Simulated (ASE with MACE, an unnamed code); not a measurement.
# SiF4 on hydroxylated HfO2(111): reaction energies

Which steps of the reaction of SiF4 with hydroxylated HfO2(111) release energy, and how far does that hang on the level of theory?

Calculated with the unnamed code: Kohn-Sham DFT, PBE+D3(BJ), PAW (set soft_2), plane waves; cutoff 420 eV, fermi-dirac smearing of 0.025 eV (for the slabs). Every cell is relaxed with this functional, then solved at fixed geometry with r2SCAN+D4, PBE+D3(BJ) on a denser mesh, PBE and RPBE+D3(BJ). Cutoffs: 420 eV for PBE+D3(BJ), PBE and RPBE+D3(BJ); 500 eV for r2SCAN+D4.

**The cells**

The cell holds 63 atoms: 18 Hf, 39 O and 6 H. Cell: a = 10.776 Å, b = 10.776 Å, c = 22.312 Å, α = 90.0°, β = 90.0°, γ = 120.0°. It derives from HfO2 (hydroxylated HfO2(111)). The starting structure: Fluorite-type HfO2(111), 3 x 3 cells, two O-Hf-O trilayers, three waters split on the upper face (lattice constants typed as starting values near PBE's), about 15 Å of vacuum, lower atoms held. Vacuum lies along c. 27 atoms are held.

- SiF4 on hydroxylated HfO2(111): one whole molecule of SiF4 lowered over an O-H group, eased by MACE.
- SiF4 after losing HF on hydroxylated HfO2(111): the H of one O-H group replaced by the Si fragment of SiF4 less one ligand, eased by MACE.
- SiF4 fragment with one ligand changed to OH on hydroxylated HfO2(111): the bound fragment with one more ligand replaced by OH, eased by MACE.

Molecules sit alone in boxes of 11 to 14 Å, at Γ at every level, with a smearing of 0.01 eV.

The input of the single point on the relaxed bare surface:

```yaml
crystal:
  lattice:
    - [10.77631, 0.0, 0.0]
    - [-5.38815, 9.33256, 0.0]
    - [0.0, 0.0, 22.31226]
  atoms:
    - { symbol: Hf, position: [0.99101, 0.00266, 0.07846] }
    - { symbol: O, position: [0.00864, 0.01297, 0.17073] }
    - { symbol: Hf, position: [0.2364, 0.12802, 0.20296] }
    - { symbol: O, position: [0.23657, 0.1102, 0.10504] }
    [... 57 atom lines left out ...]
    - { symbol: H, position: [0.55071, 0.86426, 0.32835] }
    - { symbol: H, position: [0.76207, 0.9227, 0.29262] }
kpoints:
  mp_grid: { grid: [1, 1, 1] }
hamiltonian:
  xc: pbe
  dispersion: d3bj
scf:
  occupations: { method: fermi_dirac, width: 0.025 }
output:
  forces: true
  populations: true
  dos:
    method: { smearing: { sigma: 0.08 } }
    de: 0.1
    projected:
      site_lists:
        H: [H]
        Hf: [Hf]
        O: [O]
        slab: [... 63 sites ...]
  eigenvalues: true
  write_density: true
  write_potential: true
  volumetric_format: npy
```

| cell | formula | k-mesh | relaxation steps | gain on relaxing (eV) | free energy, PBE+D3(BJ) (eV) | Kohn-Sham gap (eV) | time of its runs on this page |
| --- | --- | --- | --- | --- | --- | --- | --- |
| hydroxylated HfO2(111) | Hf18H6O39 | 1×1×1 | 8 | 0.09 | -305305.346 | 4.23 | 26 s |
| SiF4 on hydroxylated HfO2(111) | Hf18SiH6O39F4 | 1×1×1 | 24 | 0.20 | -309179.624 | 4.24 | 46 s |
| SiF4 after losing HF on hydroxylated HfO2(111) | Hf18SiH5O39F3 | 1×1×1 | 15 | 0.15 | -308355.140 | 4.22 | 31 s |
| SiF4 fragment with one ligand changed to OH on hydroxylated HfO2(111) | Hf18SiH6O40F2 | 1×1×1 | 13 | 0.14 | -308129.859 | 4.21 | 32 s |
| H2O | H2O | 1×1×1 | 4 | 0.15 | -599.231 | 6.23 | 12 s |
| HF | HF | 1×1×1 | 4 | 0.04 | -824.207 | 8.56 | 10 s |
| SiF4 | SiF4 | 1×1×1 | 4 | 0.06 | -3873.907 | 9.25 | 13 s |

The gap is that between the highest filled and lowest empty Kohn-Sham level; a dash marks none computed or no clear gap.

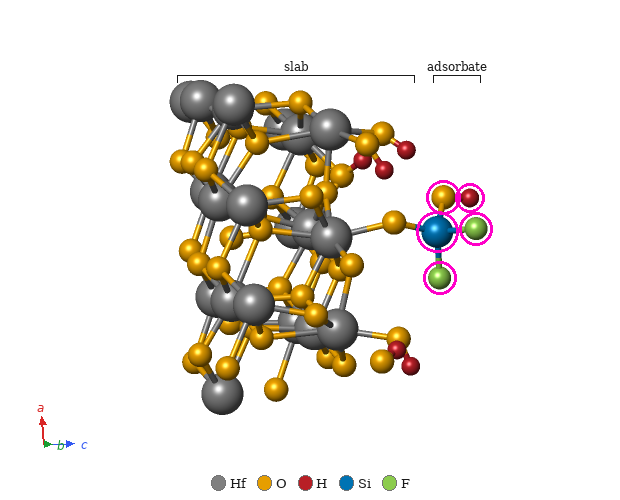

SiF4 fragment with one ligand changed to OH on hydroxylated HfO2(111), relaxed; added atoms are ringed. Some periodic images of atoms are drawn too.

**Reaction energies**

Products less reactants, from the free energies above and their like at the other levels, in eV; negative values release energy:

| change | PBE+D3(BJ) | r2SCAN+D4 | PBE+D3(BJ), denser mesh | PBE | RPBE+D3(BJ) |
| --- | --- | --- | --- | --- | --- |
| adsorption of SiF4 | -0.37 | -0.41 | -0.37 | -0.09 | -0.42 |
| ligand exchange: surface + SiF4 → bound fragment + HF | -0.09 | -0.05 | -0.09 | 0.14 | -0.30 |
| co-reactant step: bound fragment + H2O → OH + HF | 0.30 | 0.35 | 0.30 | 0.35 | 0.28 |

Worked for the first row at PBE+D3(BJ): (-309179.624) − (-305305.346) − (-3873.907) = -0.370 eV (from unrounded energies).

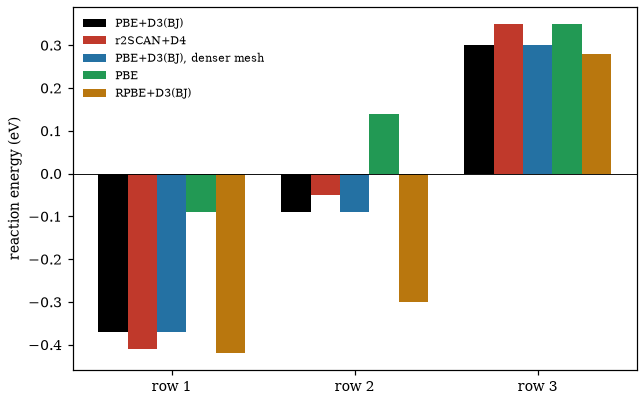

Reaction energies by row of the table and level of theory.

**What the relaxations did**

Bonds are pairs closer than 1.18 times the sum of covalent radii, pairs of two metal atoms left out; a bond counts as made or broken only if it crosses from under that bound to over 1.3 times, or back. All concern the added atoms.

| cell | bonds to the surface at the end | nearest contact (Å) | made in DFT | broken in DFT | largest move (Å) |
| --- | --- | --- | --- | --- | --- |
| SiF4 on hydroxylated HfO2(111) | none | F–H 2.16 | none | none | 2.85 |
| SiF4 after losing HF on hydroxylated HfO2(111) | 1 O–Si | Si–O 1.59 | none | none | 1.16 |
| SiF4 fragment with one ligand changed to OH on hydroxylated HfO2(111) | 1 O–Si | Si–O 1.59 | none | none | 0.89 |

**Findings**

Row 1 releases 0.37 eV at PBE+D3(BJ). The molecule stays whole, with no bond to the surface by this rule. At the same geometries the levels give -0.42 (RPBE+D3(BJ)) to -0.09 eV (PBE), the denser mesh leaves it within 0.01 eV and the D3 term supplies -0.28 eV of it. Row 2 releases 0.09 eV at PBE+D3(BJ). At the same geometries the levels give -0.30 (RPBE+D3(BJ)) to 0.14 eV (PBE), so its sign hangs on the dispersion term, the denser mesh leaves it within 0.01 eV and the D3 term supplies -0.23 eV of it. Row 3 costs 0.30 eV at PBE+D3(BJ). At the same geometries the levels give 0.28 (RPBE+D3(BJ)) to 0.35 eV (r2SCAN+D4), the denser mesh leaves it within 0.01 eV and the D3 term supplies -0.04 eV of it. Counted from the adsorbed state, the exchange costs 0.28 eV, with the by-product taken away as gas.

Limits: These are static energies with no barriers, zero-point energy or heat. Where a gas molecule is taken up, its entropy is lost, which at room temperature and above is worth several tenths of an eV to over 1 eV a molecule and isn't counted. All slabs, the starting one too, were first eased by a machine-learned potential, and one starting arrangement a cell was relaxed; others may lie lower. Only one face is changed, and the cells carry no dipole correction. Levels with D3 or D4 differ in the size of their dispersion terms as well as in the functional. Spin–orbit coupling is left out, which matters for the levels of the heavy elements. In some runs the program notes that the exchange-correlation potential is rough where the density is thin.

Measured cost of this study's runs, whether or not they are used above, on shared hosts:

| program | run | level | atoms | k-mesh | cutoff | hardware | runs | wall time |
| --- | --- | --- | --- | --- | --- | --- | --- | --- |
| unnamed code | SCF | PBE+D3(BJ) | 2 to 68 | 1×1×1 to 2×2×1 | 420 eV | 1 × NVIDIA H100 80GB HBM3 with 9 threads of AMD EPYC 7R13 (Zen 3) | 8 | 1.5 to 3.7 s each |
| unnamed code | relaxation of atoms | PBE+D3(BJ) | 2 to 68 | 1×1×1 | 420 eV | 1 × NVIDIA H100 80GB HBM3 with 9 threads of AMD EPYC 7R13 (Zen 3) | 7 | 2.2 to 30 s each |
| unnamed code | SCF and DOS | PBE+D3(BJ) | 2 to 68 | 1×1×1 | 420 eV | 1 × NVIDIA H100 80GB HBM3 with 9 threads of AMD EPYC 7R13 (Zen 3) | 7 | 1.5 to 3.8 s each |
| unnamed code | SCF | r2SCAN+D4 | 2 to 68 | 1×1×1 | 500 eV | 1 × NVIDIA H100 80GB HBM3 with 9 threads of AMD EPYC 7R13 (Zen 3) | 7 | 1.9 to 3.8 s each |
| unnamed code | SCF | PBE | 2 to 68 | 1×1×1 | 420 eV | 1 × NVIDIA H100 80GB HBM3 with 9 threads of AMD EPYC 7R13 (Zen 3) | 7 | 1.6 to 2.5 s each |
| unnamed code | SCF | RPBE+D3(BJ) | 2 to 68 | 1×1×1 | 420 eV | 1 × NVIDIA H100 80GB HBM3 with 9 threads of AMD EPYC 7R13 (Zen 3) | 7 | 1.6 to 2.8 s each |

[Logs are printed without paths, hosts, clocks, repeated set-up lines and the standing remarks that a program may print on its own settings, such as how far it seeks lower states.]

[Hosts, paths, dates, database ids (printed as entryN), source tags and the programs' standing remarks are cut or masked in the printed files.]
